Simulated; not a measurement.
The compound is RbFeCl3 (cubic perovskite) (Pm-3m).

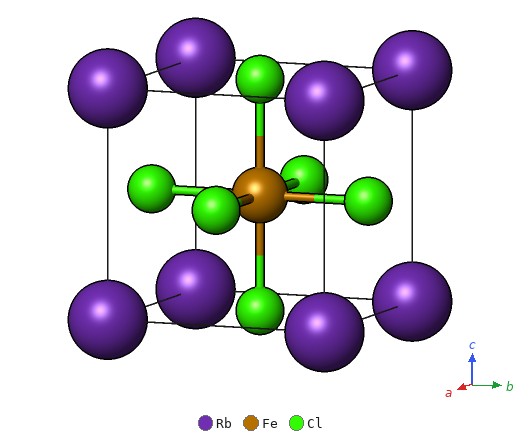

The structure (rubidium purple, iron orange, chlorine green). Some periodic images of atoms are drawn too.

The structure was built from a prototype and need not be the compound's stable phase.

It takes space group Pm-3m (No. 221, cubic). Conventional cell: a = 4.608 Å, b = 4.608 Å, c = 4.608 Å, α = 90.00°, β = 90.00°, γ = 90.00°. Rb has 12 Cl at 3.26 Å nearest. Fe has 6 Cl at 2.30 Å nearest. Nearest to Cl lie 2 Fe at 2.30 Å and 4 Rb at 3.26 Å. Farther neighbours and most contacts between anions are not listed.

```
Rb Fe Cl
1.0
     0.00000   -4.60783    0.00000
     0.00000    0.00000    4.60783
    -4.60783    0.00000    0.00000
Rb Fe Cl
1 1 3
Direct
  0.00000 0.00000 0.00000
  0.50000 0.50000 0.50000
  0.50000 0.50000 0.00000
  0.50000 0.00000 0.50000
  0.00000 0.50000 0.50000
```

The structure was relaxed with LDA. The structure type comes from a generator and need not be one that this composition takes. The structure was generated from a model, not taken from a measurement. The runs that relaxed it are not among those shown. The program's search for lower electronic states was switched off, so nothing shows that the state found is the lowest. PAW set soft_2, made with PBE.

A constrained-RPA run (non-magnetic LDA; Fe d + anion p, bands v12 to c2, 4×4×4 mesh, medium accuracy) builds 14 functions on bands 10 eV wide, with 24.0 electrons in the window. The bare on-site interaction is 22.2 eV and the bare J 0.76 eV.

Estimate U, U′ and J.

On the Fe d shell, U = 7.39 eV (33 % of the bare value), U′ = 6.15 eV, J = 0.62 eV.

The parent state is non-magnetic and the interaction static (zero frequency); U depends on the window and the orbitals, so it belongs to this model alone. A window that holds the anion p bands defines a model with explicit ligands; its U belongs to that model and is not the U of DFT+U.

Cost of the run (SCF and constrained RPA, LDA, RbFeCl3, 5 atoms, k-mesh 6×6×6, cutoff 420 eV, screening k-mesh 4×4×4): 6.6 min of wall time on 4 threads of Intel Xeon Platinum 8259CL at 2.50GHz (Skylake/Cascade Lake), shared host.

[Paths, hosts, dates, memory and timing lines, banners, echoed tables and standing remarks are left out of the program output.]

[Logs are printed without paths, hosts, clocks, repeated set-up lines and the standing remarks that a program may print on its own settings, such as how far it seeks lower states.]

[Runs of the session that timed out or met a known fault of the program may be left out.]

[Hosts, paths, dates, database ids (printed as entryN), source tags and the programs' standing remarks are cut or masked in the printed files.]
